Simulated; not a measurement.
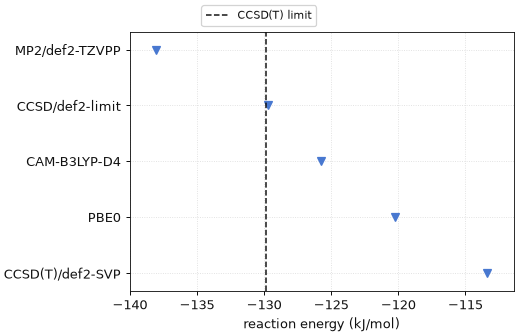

Electronic reaction energy of BSi₂H₅F₂ (B[Si](F)(F)[SiH3]) + HBr (Br) → Si₂H₃BrF₂ (F[Si](F)([SiH3])Br) + BH₃ (B) (SMILES in brackets) at several levels (functionals in def2-TZVPP unless a basis is named), isolated molecules at PBE0-D4 triple-zeta geometries, minima by their frequencies, no zero-point or thermal terms. The line is frozen-core CCSD(T) at the basis limit (MP2 extrapolated from triple and quadruple zeta, plus CCSD(T) less MP2 in a smaller set). No dispersion term is added to PBE0. The distance of MP2/def2-TZVPP and CCSD(T)/def2-SVP to the limit includes basis error. The limit lies 5.2 kJ/mol from CCSD(T)/def2-TZVPP, so the line itself is uncertain by a part of that.

**Which level comes closest to the line (CCSD(T) limit), and which misses most?**

Closest CCSD/def2-limit (−129.7 kJ/mol), against −129.9 kJ/mol; farthest CCSD(T)/def2-SVP (−113.4 kJ/mol).

**Give the values.**

```csv
level,kJ/mol,less CCSD(T) limit
MP2/def2-TZVPP,−138.1,−8.2
CCSD/def2-limit,−129.7,0.2
CAM-B3LYP-D4,−125.8,4.1
PBE0,−120.3,9.6
CCSD(T)/def2-SVP,−113.4,16.5
CCSD(T) limit,−129.9,0.0
```

Note: no scalar relativity up to krypton; outer-core shells are correlated without core-valence functions, which makes the correlated values less sure.
